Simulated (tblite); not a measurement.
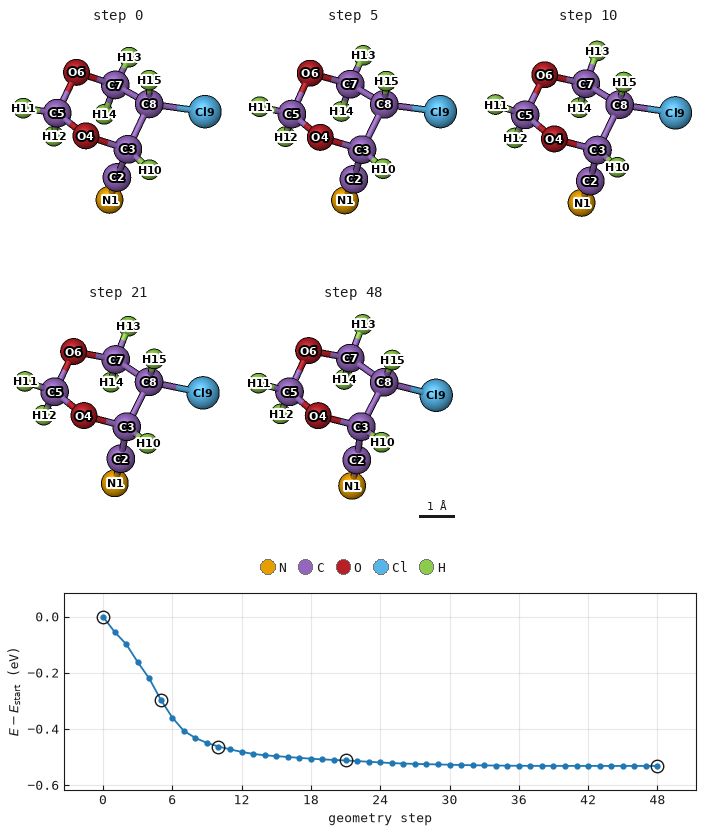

Frames of a relaxation of C₅H₆ClNO₂, marked on the history of the run. Style: ball-and-stick. Shown face on.

Method: GFN2-xTB geometry optimisation, gas phase in tblite 0.8.0. 

Q: Describe the path.

A: After 48 geometry steps the energy has fallen by 0.532 eV. H14 moves most after the best rigid fit: 0.44 Å. Largest moves by element: H 0.44 Å, N 0.39 Å, Cl 0.33 Å, C 0.24 Å, O 0.12 Å. Near-neighbour distances that change, for instance: C2–C3 1.484 → 1.459 Å, O4–C5 1.379 → 1.402 Å, C5–H12 1.123 → 1.107 Å, N1–C2 1.154 → 1.142 Å. Among the angles between lasting bonds that change: O4–C3–H10 112.9° → 106.0°, O6–C5–H11 112.9° → 107.1°, O4–C3–C8 103.8° → 109.2°. Among other motions, torsion angles change about C7–C8 by about 20°. Cost: 1 s on 1 thread of Intel(R) Xeon(R) Processor @ 2.50GHz, with other jobs on the host. From step 0 to 5: H14 moves most (0.14 Å), energy −0.295 eV. From step 5 to 10: H14 moves most (0.20 Å), energy −0.167 eV. From step 10 to 21: N and Cl atoms move most (0.15 Å), energy −0.050 eV. From step 21 to 48: Cl9 moves most (0.15 Å), energy −0.019 eV.

```json
{"step": "0", "E − E(0), eV": "0.0000"}
{"step": "1", "E − E(0), eV": "-0.0542"}
{"step": "2", "E − E(0), eV": "-0.0975"}
{"step": "3", "E − E(0), eV": "-0.1615"}
{"step": "4", "E − E(0), eV": "-0.2201"}
{"step": "5", "E − E(0), eV": "-0.2955"}
{"step": "6", "E − E(0), eV": "-0.3595"}
{"step": "7", "E − E(0), eV": "-0.4069"}
{"step": "8", "E − E(0), eV": "-0.4322"}
{"step": "9", "E − E(0), eV": "-0.4497"}
{"step": "10", "E − E(0), eV": "-0.4627"}
{"step": "12", "E − E(0), eV": "-0.4819"}
{"step": "14", "E − E(0), eV": "-0.4937"}
{"step": "16", "E − E(0), eV": "-0.4999"}
{"step": "18", "E − E(0), eV": "-0.5060"}
{"step": "20", "E − E(0), eV": "-0.5105"}
{"step": "22", "E − E(0), eV": "-0.5145"}
{"step": "24", "E − E(0), eV": "-0.5194"}
{"step": "26", "E − E(0), eV": "-0.5233"}
{"step": "28", "E − E(0), eV": "-0.5256"}
{"step": "30", "E − E(0), eV": "-0.5275"}
{"step": "32", "E − E(0), eV": "-0.5293"}
{"step": "34", "E − E(0), eV": "-0.5305"}
{"step": "36", "E − E(0), eV": "-0.5313"}
{"step": "38", "E − E(0), eV": "-0.5316"}
{"step": "40", "E − E(0), eV": "-0.5317"}
{"step": "42", "E − E(0), eV": "-0.5317"}
{"step": "44", "E − E(0), eV": "-0.5318"}
{"step": "46", "E − E(0), eV": "-0.5318"}
{"step": "48", "E − E(0), eV": "-0.5319"}
```
